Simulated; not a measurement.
## Run report: SiH$_{3}$F, molecular dynamics (part 1 of 3)

- system: SiH$_{3}$F
- method: RKS r2SCAN-D4/def2-SVP

It belongs to a series of runs on one base structure; here: dynamics from the highest image of the converged band.

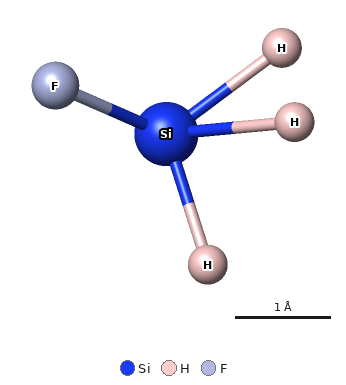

Figure 1. The starting structure (ball-and-stick view, seen at a tilt).

**Input**
```yaml
crystal:
  periodic: [false, false, false]
  atoms:
    - { symbol: Si, position_ang: [0.256473, 0.014027, -0.452313] }
    - { symbol: H, position_ang: [0.580825, -0.237439, 1.18742] }
    - { symbol: H, position_ang: [1.50017, 0.104306, 0.412685] }
    - { symbol: F, position_ang: [-0.64274, 1.375907, -0.356607] }
    - { symbol: H, position_ang: [-0.549226, -1.150801, 0.019413] }
basis:
  gaussian: { orbitals: def2-SVP }
hamiltonian:
  xc: r2scan
  dispersion: d4
md:
  timestep: 0.5
  n_steps: 200
  ensemble: nve
  temperature: 300.0
  initial_velocities: maxwell_boltzmann
  seed: 10579
```

Launch command:
```bash
dft run input.yaml --threads 1 --pin off --max-ram 2048MiB --backend cpu --events-out ev --progress --plain --runs-dir out
```

**Log**
```
Engine: dft, aarch64-unknown-linux-gnu
Functional definition: r2SCAN
  parameter k0 = 0.174
  parameter k1 = 0.065
  parameter a1 = 4.9479
  exchange = r2scan_x(k0 = k0, k1 = k1, a1 = a1)
  correlation = r2scan_c
518 factors; their error is unknown
mean field evaluation 1: about -10633.6270 eV, gradient 2.9e1 eV
mean field evaluation 2: about -10630.6165 eV, gradient 5.2e1 eV
mean field evaluation 4: about -10635.0734 eV, gradient 1.9e0 eV
mean field evaluation 8: about -10635.0495 eV, gradient 2.4e-2 eV
mean field -10635.04947829 eV, -390.8308596318 hartree, gradient 3.0e-5 eV, S^2 0.000000; 0 other end points of the search recorded, 0 dependent functions left out
the calculation of the forces begins
reference -10635.04948555 eV, -390.8308598987 hartree; 13, 13 occupied and 34, 34 virtual orbitals, 518 factors
md step     0: t =     0.00 fs  T =   300.0 K  F+E_penalty+E_count = -10635.06085926 eV  E_kin = 0.116334 eV  conserved = -10634.94452526 eV  (23 SCF iters)
these checks for a lower state are left out or cut short: starts, cluster_reference, orbital_swaps, neighbouring_geometries, increment
518 factors; their error is unknown
mean field evaluation 16: about -10635.0897 eV, gradient 8.8e-4 eV
mean field -10635.04882870 eV, -390.8308357598 hartree, gradient 2.0e-5 eV, S^2 0.000000; 0 other end points of the search recorded, 0 dependent functions left out
the calculation of the forces begins
reference -10635.04883597 eV, -390.8308360270 hartree; 13, 13 occupied and 34, 34 virtual orbitals, 518 factors
md step     1: t =     0.50 fs  T =   298.3 K  F+E_penalty+E_count = -10635.06018525 eV  E_kin = 0.115663 eV  conserved = -10634.94452200 eV  (29 SCF iters)
[... from here on the SCF iterations and repeated set-up lines of each step are left out, up to the last step ...]
md step     2: t =     1.00 fs  T =   292.9 K  F+E_penalty+E_count = -10635.05808294 eV  E_kin = 0.113570 eV  conserved = -10634.94451325 eV  (30 SCF iters)
md step     3: t =     1.50 fs  T =   284.2 K  F+E_penalty+E_count = -10635.05469287 eV  E_kin = 0.110193 eV  conserved = -10634.94449987 eV  (30 SCF iters)
md step     4: t =     2.00 fs  T =   272.7 K  F+E_penalty+E_count = -10635.05022738 eV  E_kin = 0.105744 eV  conserved = -10634.94448371 eV  (30 SCF iters)
md step     5: t =     2.50 fs  T =   259.1 K  F+E_penalty+E_count = -10635.04494412 eV  E_kin = 0.100477 eV  conserved = -10634.94446671 eV  (30 SCF iters)
md step     6: t =     3.00 fs  T =   244.1 K  F+E_penalty+E_count = -10635.03911788 eV  E_kin = 0.094668 eV  conserved = -10634.94444986 eV  (30 SCF iters)
md step     7: t =     3.50 fs  T =   228.4 K  F+E_penalty+E_count = -10635.03301746 eV  E_kin = 0.088583 eV  conserved = -10634.94443486 eV  (30 SCF iters)
md step     8: t =     4.00 fs  T =   212.7 K  F+E_penalty+E_count = -10635.02688462 eV  E_kin = 0.082462 eV  conserved = -10634.94442229 eV  (30 SCF iters)
md step     9: t =     4.50 fs  T =   197.3 K  F+E_penalty+E_count = -10635.02092314 eV  E_kin = 0.076511 eV  conserved = -10634.94441235 eV  (30 SCF iters)
md step    10: t =     5.00 fs  T =   182.8 K  F+E_penalty+E_count = -10635.01529546 eV  E_kin = 0.070891 eV  conserved = -10634.94440469 eV  (30 SCF iters)
md step    11: t =     5.50 fs  T =   169.5 K  F+E_penalty+E_count = -10635.01012783 eV  E_kin = 0.065729 eV  conserved = -10634.94439854 eV  (30 SCF iters)
md step    12: t =     6.00 fs  T =   157.6 K  F+E_penalty+E_count = -10635.00552272 eV  E_kin = 0.061130 eV  conserved = -10634.94439274 eV  (30 SCF iters)
md step    13: t =     6.50 fs  T =   147.5 K  F+E_penalty+E_count = -10635.00157708 eV  E_kin = 0.057191 eV  conserved = -10634.94438598 eV  (29 SCF iters)
md step    14: t =     7.00 fs  T =   139.3 K  F+E_penalty+E_count = -10634.99840382 eV  E_kin = 0.054027 eV  conserved = -10634.94437686 eV  (30 SCF iters)
md step    15: t =     7.50 fs  T =   133.6 K  F+E_penalty+E_count = -10634.99615375 eV  E_kin = 0.051790 eV  conserved = -10634.94436360 eV  (25 SCF iters)
md step    16: t =     8.00 fs  T =   130.7 K  F+E_penalty+E_count = -10634.99503750 eV  E_kin = 0.050691 eV  conserved = -10634.94434628 eV  (30 SCF iters)
md step    17: t =     8.50 fs  T =   131.6 K  F+E_penalty+E_count = -10634.99533667 eV  E_kin = 0.051013 eV  conserved = -10634.94432411 eV  (30 SCF iters)
md step    18: t =     9.00 fs  T =   137.0 K  F+E_penalty+E_count = -10634.99741027 eV  E_kin = 0.053113 eV  conserved = -10634.94429749 eV  (30 SCF iters)
md step    19: t =     9.50 fs  T =   148.1 K  F+E_penalty+E_count = -10635.00168772 eV  E_kin = 0.057420 eV  conserved = -10634.94426758 eV  (30 SCF iters)
md step    20: t =    10.00 fs  T =   166.1 K  F+E_penalty+E_count = -10635.00865111 eV  E_kin = 0.064415 eV  conserved = -10634.94423607 eV  (30 SCF iters)
md step    21: t =    10.50 fs  T =   192.4 K  F+E_penalty+E_count = -10635.01880912 eV  E_kin = 0.074604 eV  conserved = -10634.94420489 eV  (30 SCF iters)
md step    22: t =    11.00 fs  T =   228.2 K  F+E_penalty+E_count = -10635.03266786 eV  E_kin = 0.088492 eV  conserved = -10634.94417574 eV  (29 SCF iters)
md step    23: t =    11.50 fs  T =   274.8 K  F+E_penalty+E_count = -10635.05070607 eV  E_kin = 0.106556 eV  conserved = -10634.94414960 eV  (28 SCF iters)
md step    24: t =    12.00 fs  T =   333.3 K  F+E_penalty+E_count = -10635.07336189 eV  E_kin = 0.129235 eV  conserved = -10634.94412648 eV  (28 SCF iters)
md step    25: t =    12.50 fs  T =   404.7 K  F+E_penalty+E_count = -10635.10103605 eV  E_kin = 0.156931 eV  conserved = -10634.94410511 eV  (28 SCF iters)
md step    26: t =    13.00 fs  T =   490.0 K  F+E_penalty+E_count = -10635.13411356 eV  E_kin = 0.190030 eV  conserved = -10634.94408333 eV  (28 SCF iters)
md step    27: t =    13.50 fs  T =   590.4 K  F+E_penalty+E_count = -10635.17299977 eV  E_kin = 0.228941 eV  conserved = -10634.94405863 eV  (28 SCF iters)
md step    28: t =    14.00 fs  T =   706.9 K  F+E_penalty+E_count = -10635.21816389 eV  E_kin = 0.274135 eV  conserved = -10634.94402863 eV  (28 SCF iters)
md step    29: t =    14.50 fs  T =   841.2 K  F+E_penalty+E_count = -10635.27017983 eV  E_kin = 0.326188 eV  conserved = -10634.94399203 eV  (28 SCF iters)
md step    30: t =    15.00 fs  T =   994.9 K  F+E_penalty+E_count = -10635.32975223 eV  E_kin = 0.385803 eV  conserved = -10634.94394894 eV  (28 SCF iters)
md step    31: t =    15.50 fs  T =  1170.3 K  F+E_penalty+E_count = -10635.39772036 eV  E_kin = 0.453819 eV  conserved = -10634.94390149 eV  (28 SCF iters)
md step    32: t =    16.00 fs  T =  1369.8 K  F+E_penalty+E_count = -10635.47503238 eV  E_kin = 0.531178 eV  conserved = -10634.94385444 eV  (28 SCF iters)
md step    33: t =    16.50 fs  T =  1595.9 K  F+E_penalty+E_count = -10635.56268280 eV  E_kin = 0.618868 eV  conserved = -10634.94381512 eV  (26 SCF iters)
md step    34: t =    17.00 fs  T =  1851.1 K  F+E_penalty+E_count = -10635.66161371 eV  E_kin = 0.717820 eV  conserved = -10634.94379401 eV  (28 SCF iters, 3 dispersion substeps)
md step    35: t =    17.50 fs  T =  2137.2 K  F+E_penalty+E_count = -10635.77257410 eV  E_kin = 0.828771 eV  conserved = -10634.94380333 eV  (28 SCF iters, 3 dispersion substeps)
md step    36: t =    18.00 fs  T =  2455.2 K  F+E_penalty+E_count = -10635.89594072 eV  E_kin = 0.952082 eV  conserved = -10634.94385908 eV  (27 SCF iters, 3 dispersion substeps)
md step    37: t =    18.50 fs  T =  2804.5 K  F+E_penalty+E_count = -10636.03149766 eV  E_kin = 1.087518 eV  conserved = -10634.94397987 eV  (28 SCF iters, 3 dispersion substeps)
md step    38: t =    19.00 fs  T =  3182.2 K  F+E_penalty+E_count = -10636.17818995 eV  E_kin = 1.234009 eV  conserved = -10634.94418132 eV  (27 SCF iters, 3 dispersion substeps)
md step    39: t =    19.50 fs  T =  3583.0 K  F+E_penalty+E_count = -10636.33390459 eV  E_kin = 1.389432 eV  conserved = -10634.94447282 eV  (27 SCF iters, 3 dispersion substeps)
md step    40: t =    20.00 fs  T =  3998.4 K  F+E_penalty+E_count = -10636.49533714 eV  E_kin = 1.550484 eV  conserved = -10634.94485344 eV  (26 SCF iters, 3 dispersion substeps)
md step    41: t =    20.50 fs  T =  4416.7 K  F+E_penalty+E_count = -10636.65801769 eV  E_kin = 1.712716 eV  conserved = -10634.94530174 eV  (26 SCF iters, 3 dispersion substeps)
md step    42: t =    21.00 fs  T =  4824.4 K  F+E_penalty+E_count = -10636.81657722 eV  E_kin = 1.870795 eV  conserved = -10634.94578185 eV  (26 SCF iters, 3 dispersion substeps)
md step    43: t =    21.50 fs  T =  5206.5 K  F+E_penalty+E_count = -10636.96523703 eV  E_kin = 2.018991 eV  conserved = -10634.94624650 eV  (26 SCF iters, 3 dispersion substeps)
md step    44: t =    22.00 fs  T =  5549.0 K  F+E_penalty+E_count = -10637.09845593 eV  E_kin = 2.151807 eV  conserved = -10634.94664870 eV  (26 SCF iters, 3 dispersion substeps)
md step    45: t =    22.50 fs  T =  5839.9 K  F+E_penalty+E_count = -10637.21156798 eV  E_kin = 2.264614 eV  conserved = -10634.94695431 eV  (26 SCF iters, 3 dispersion substeps)
md step    46: t =    23.00 fs  T =  6070.7 K  F+E_penalty+E_count = -10637.30125566 eV  E_kin = 2.354109 eV  conserved = -10634.94714693 eV  (26 SCF iters, 3 dispersion substeps)
md step    47: t =    23.50 fs  T =  6236.8 K  F+E_penalty+E_count = -10637.36575411 eV  E_kin = 2.418519 eV  conserved = -10634.94723550 eV  (26 SCF iters, 3 dispersion substeps)
md step    48: t =    24.00 fs  T =  6337.3 K  F+E_penalty+E_count = -10637.40471455 eV  E_kin = 2.457471 eV  conserved = -10634.94724346 eV  (26 SCF iters, 3 dispersion substeps)
md step    49: t =    24.50 fs  T =  6373.8 K  F+E_penalty+E_count = -10637.41883898 eV  E_kin = 2.471636 eV  conserved = -10634.94720252 eV  (26 SCF iters, 3 dispersion substeps)
md step    50: t =    25.00 fs  T =  6349.6 K  F+E_penalty+E_count = -10637.40940163 eV  E_kin = 2.462258 eV  conserved = -10634.94714370 eV  (26 SCF iters, 3 dispersion substeps)
md step    51: t =    25.50 fs  T =  6268.3 K  F+E_penalty+E_count = -10637.37780084 eV  E_kin = 2.430716 eV  conserved = -10634.94708443 eV  (26 SCF iters, 3 dispersion substeps)
md step    52: t =    26.00 fs  T =  6133.1 K  F+E_penalty+E_count = -10637.32530502 eV  E_kin = 2.378277 eV  conserved = -10634.94702842 eV  (26 SCF iters, 3 dispersion substeps)
md step    53: t =    26.50 fs  T =  5946.8 K  F+E_penalty+E_count = -10637.25301978 eV  E_kin = 2.306053 eV  conserved = -10634.94696681 eV  (24 SCF iters, 3 dispersion substeps)
md step    54: t =    27.00 fs  T =  5712.4 K  F+E_penalty+E_count = -10637.16204059 eV  E_kin = 2.215155 eV  conserved = -10634.94688603 eV  (26 SCF iters, 3 dispersion substeps)
md step    55: t =    27.50 fs  T =  5433.3 K  F+E_penalty+E_count = -10637.05368590 eV  E_kin = 2.106913 eV  conserved = -10634.94677325 eV  (26 SCF iters, 3 dispersion substeps)
md step    56: t =    28.00 fs  T =  5114.0 K  F+E_penalty+E_count = -10636.92971523 eV  E_kin = 1.983094 eV  conserved = -10634.94662111 eV  (26 SCF iters, 3 dispersion substeps)
md step    57: t =    28.50 fs  T =  4760.5 K  F+E_penalty+E_count = -10636.79246157 eV  E_kin = 1.846033 eV  conserved = -10634.94642906 eV  (26 SCF iters, 3 dispersion substeps)
md step    58: t =    29.00 fs  T =  4380.5 K  F+E_penalty+E_count = -10636.64485612 eV  E_kin = 1.698654 eV  conserved = -10634.94620173 eV  (26 SCF iters, 3 dispersion substeps)
md step    59: t =    29.50 fs  T =  3982.7 K  F+E_penalty+E_count = -10636.49036794 eV  E_kin = 1.544420 eV  conserved = -10634.94594814 eV  (26 SCF iters, 3 dispersion substeps)
md step    60: t =    30.00 fs  T =  3577.3 K  F+E_penalty+E_count = -10636.33287921 eV  E_kin = 1.387203 eV  conserved = -10634.94567600 eV  (26 SCF iters, 3 dispersion substeps)
md step    61: t =    30.50 fs  T =  3174.9 K  F+E_penalty+E_count = -10636.17654978 eV  E_kin = 1.231155 eV  conserved = -10634.94539515 eV  (26 SCF iters, 3 dispersion substeps)
md step    62: t =    31.00 fs  T =  2786.5 K  F+E_penalty+E_count = -10636.02565880 eV  E_kin = 1.080540 eV  conserved = -10634.94511923 eV  (26 SCF iters, 3 dispersion substeps)
md step    63: t =    31.50 fs  T =  2422.9 K  F+E_penalty+E_count = -10635.88441369 eV  E_kin = 0.939552 eV  conserved = -10634.94486188 eV  (26 SCF iters, 3 dispersion substeps)
md step    64: t =    32.00 fs  T =  2094.3 K  F+E_penalty+E_count = -10635.75675889 eV  E_kin = 0.812124 eV  conserved = -10634.94463521 eV  (26 SCF iters, 3 dispersion substeps)
md step    65: t =    32.50 fs  T =  1809.7 K  F+E_penalty+E_count = -10635.64622281 eV  E_kin = 0.701780 eV  conserved = -10634.94444289 eV  (27 SCF iters, 3 dispersion substeps)
md step    66: t =    33.00 fs  T =  1577.2 K  F+E_penalty+E_count = -10635.55587947 eV  E_kin = 0.611599 eV  conserved = -10634.94428085 eV  (28 SCF iters, 3 dispersion substeps)
md step    67: t =    33.50 fs  T =  1403.6 K  F+E_penalty+E_count = -10635.48843433 eV  E_kin = 0.544299 eV  conserved = -10634.94413571 eV  (28 SCF iters, 3 dispersion substeps)
md step    68: t =    34.00 fs  T =  1295.7 K  F+E_penalty+E_count = -10635.44642954 eV  E_kin = 0.502443 eV  conserved = -10634.94398679 eV  (27 SCF iters, 3 dispersion substeps)
md step    69: t =    34.50 fs  T =  1260.2 K  F+E_penalty+E_count = -10635.43250414 eV  E_kin = 0.488680 eV  conserved = -10634.94382370 eV  (27 SCF iters, 3 dispersion substeps)
md step    70: t =    35.00 fs  T =  1304.5 K  F+E_penalty+E_count = -10635.44950377 eV  E_kin = 0.505848 eV  conserved = -10634.94365535 eV  (28 SCF iters, 3 dispersion substeps)
md step    71: t =    35.50 fs  T =  1435.7 K  F+E_penalty+E_count = -10635.50026818 eV  E_kin = 0.556746 eV  conserved = -10634.94352176 eV  (27 SCF iters, 3 dispersion substeps)
md step    72: t =    36.00 fs  T =  1659.3 K  F+E_penalty+E_count = -10635.58693746 eV  E_kin = 0.643439 eV  conserved = -10634.94349886 eV  (24 SCF iters, 3 dispersion substeps)
md step    73: t =    36.50 fs  T =  1975.6 K  F+E_penalty+E_count = -10635.70977642 eV  E_kin = 0.766102 eV  conserved = -10634.94367437 eV  (27 SCF iters, 3 dispersion substeps)
md step    74: t =    37.00 fs  T =  2377.0 K  F+E_penalty+E_count = -10635.86587031 eV  E_kin = 0.921764 eV  conserved = -10634.94410661 eV  (26 SCF iters, 3 dispersion substeps)
md step    75: t =    37.50 fs  T =  2845.7 K  F+E_penalty+E_count = -10636.04829691 eV  E_kin = 1.103509 eV  conserved = -10634.94478766 eV  (25 SCF iters, 3 dispersion substeps)
md step    76: t =    38.00 fs  T =  3354.2 K  F+E_penalty+E_count = -10636.24631318 eV  E_kin = 1.300680 eV  conserved = -10634.94563274 eV  (25 SCF iters, 3 dispersion substeps)
md step    77: t =    38.50 fs  T =  3868.6 K  F+E_penalty+E_count = -10636.44667417 eV  E_kin = 1.500163 eV  conserved = -10634.94651107 eV  (25 SCF iters, 3 dispersion substeps)
md step    78: t =    39.00 fs  T =  4353.9 K  F+E_penalty+E_count = -10636.63564564 eV  E_kin = 1.688351 eV  conserved = -10634.94729440 eV  (25 SCF iters, 3 dispersion substeps)
md step    79: t =    39.50 fs  T =  4778.7 K  F+E_penalty+E_count = -10636.80098412 eV  E_kin = 1.853089 eV  conserved = -10634.94789467 eV  (25 SCF iters, 3 dispersion substeps)
md step    80: t =    40.00 fs  T =  5119.1 K  F+E_penalty+E_count = -10636.93333881 eV  E_kin = 1.985077 eV  conserved = -10634.94826162 eV  (25 SCF iters, 3 dispersion substeps)
md step    81: t =    40.50 fs  T =  5360.2 K  F+E_penalty+E_count = -10637.02697401 eV  E_kin = 2.078581 eV  conserved = -10634.94839329 eV  (26 SCF iters, 3 dispersion substeps)
md step    82: t =    41.00 fs  T =  5496.7 K  F+E_penalty+E_count = -10637.07982347 eV  E_kin = 2.131514 eV  conserved = -10634.94830920 eV  (26 SCF iters, 3 dispersion substeps)
md step    83: t =    41.50 fs  T =  5531.7 K  F+E_penalty+E_count = -10637.09312327 eV  E_kin = 2.145067 eV  conserved = -10634.94805671 eV  (26 SCF iters, 3 dispersion substeps)
md step    84: t =    42.00 fs  T =  5474.9 K  F+E_penalty+E_count = -10637.07072502 eV  E_kin = 2.123040 eV  conserved = -10634.94768463 eV  (26 SCF iters, 3 dispersion substeps)
md step    85: t =    42.50 fs  T =  5340.8 K  F+E_penalty+E_count = -10637.01831160 eV  E_kin = 2.071069 eV  conserved = -10634.94724288 eV  (26 SCF iters, 3 dispersion substeps)
md step    86: t =    43.00 fs  T =  5146.9 K  F+E_penalty+E_count = -10636.94263116 eV  E_kin = 1.995855 eV  conserved = -10634.94677576 eV  (26 SCF iters, 3 dispersion substeps)
md step    87: t =    43.50 fs  T =  4911.3 K  F+E_penalty+E_count = -10636.85084265 eV  E_kin = 1.904523 eV  conserved = -10634.94631963 eV  (26 SCF iters, 3 dispersion substeps)
md step    88: t =    44.00 fs  T =  4652.3 K  F+E_penalty+E_count = -10636.74997827 eV  E_kin = 1.804078 eV  conserved = -10634.94590049 eV  (26 SCF iters, 3 dispersion substeps)
md step    89: t =    44.50 fs  T =  4386.5 K  F+E_penalty+E_count = -10636.64651899 eV  E_kin = 1.700983 eV  conserved = -10634.94553609 eV  (26 SCF iters, 3 dispersion substeps)
md step    90: t =    45.00 fs  T =  4128.3 K  F+E_penalty+E_count = -10636.54609577 eV  E_kin = 1.600859 eV  conserved = -10634.94523700 eV  (26 SCF iters, 3 dispersion substeps)
md step    91: t =    45.50 fs  T =  3889.6 K  F+E_penalty+E_count = -10636.45331315 eV  E_kin = 1.508306 eV  conserved = -10634.94500696 eV  (24 SCF iters, 3 dispersion substeps)
md step    92: t =    46.00 fs  T =  3679.5 K  F+E_penalty+E_count = -10636.37167239 eV  E_kin = 1.426826 eV  conserved = -10634.94484682 eV  (27 SCF iters, 3 dispersion substeps)
md step    93: t =    46.50 fs  T =  3504.0 K  F+E_penalty+E_count = -10636.30354833 eV  E_kin = 1.358792 eV  conserved = -10634.94475621 eV  (26 SCF iters, 3 dispersion substeps)
md step    94: t =    47.00 fs  T =  3366.5 K  F+E_penalty+E_count = -10636.25018707 eV  E_kin = 1.305453 eV  conserved = -10634.94473407 eV  (26 SCF iters, 3 dispersion substeps)
md step    95: t =    47.50 fs  T =  3267.1 K  F+E_penalty+E_count = -10636.21170694 eV  E_kin = 1.266926 eV  conserved = -10634.94478128 eV  (26 SCF iters, 3 dispersion substeps)
md step    96: t =    48.00 fs  T =  3203.3 K  F+E_penalty+E_count = -10636.18708526 eV  E_kin = 1.242185 eV  conserved = -10634.94489981 eV  (26 SCF iters, 3 dispersion substeps)
md step    97: t =    48.50 fs  T =  3169.4 K  F+E_penalty+E_count = -10636.17413975 eV  E_kin = 1.229049 eV  conserved = -10634.94509049 eV  (26 SCF iters, 3 dispersion substeps)
md step    98: t =    49.00 fs  T =  3156.9 K  F+E_penalty+E_count = -10636.16954533 eV  E_kin = 1.224195 eV  conserved = -10634.94535062 eV  (26 SCF iters, 3 dispersion substeps)
md step    99: t =    49.50 fs  T =  3154.5 K  F+E_penalty+E_count = -10636.16892892 eV  E_kin = 1.223256 eV  conserved = -10634.94567314 eV  (26 SCF iters, 3 dispersion substeps)
md step   100: t =    50.00 fs  T =  3148.7 K  F+E_penalty+E_count = -10636.16704527 eV  E_kin = 1.221008 eV  conserved = -10634.94603691 eV  (26 SCF iters, 3 dispersion substeps)
md step   101: t =    50.50 fs  T =  3124.8 K  F+E_penalty+E_count = -10636.15813177 eV  E_kin = 1.211729 eV  conserved = -10634.94640315 eV  (27 SCF iters, 3 dispersion substeps)
md step   102: t =    51.00 fs  T =  3068.5 K  F+E_penalty+E_count = -10636.13661096 eV  E_kin = 1.189917 eV  conserved = -10634.94669406 eV  (27 SCF iters, 3 dispersion substeps)
md step   103: t =    51.50 fs  T =  2969.4 K  F+E_penalty+E_count = -10636.09829633 eV  E_kin = 1.151478 eV  conserved = -10634.94681799 eV  (26 SCF iters, 3 dispersion substeps)
md step   104: t =    52.00 fs  T =  2824.5 K  F+E_penalty+E_count = -10636.04193373 eV  E_kin = 1.095275 eV  conserved = -10634.94665920 eV  (26 SCF iters, 3 dispersion substeps)
md step   105: t =    52.50 fs  T =  2642.4 K  F+E_penalty+E_count = -10635.97084067 eV  E_kin = 1.024686 eV  conserved = -10634.94615437 eV  (27 SCF iters, 3 dispersion substeps)
md step   106: t =    53.00 fs  T =  2446.1 K  F+E_penalty+E_count = -10635.89384718 eV  E_kin = 0.948532 eV  conserved = -10634.94531469 eV  (28 SCF iters, 3 dispersion substeps)
```

Run time: the r2SCAN-D4/def2-SVP dynamics run behind this (5 atoms in its input) took 4.9 min on one thread of Arm Neoverse V1, with a peak memory of 0.098 GiB. The host was shared, so the time is rough. The program was a development build.
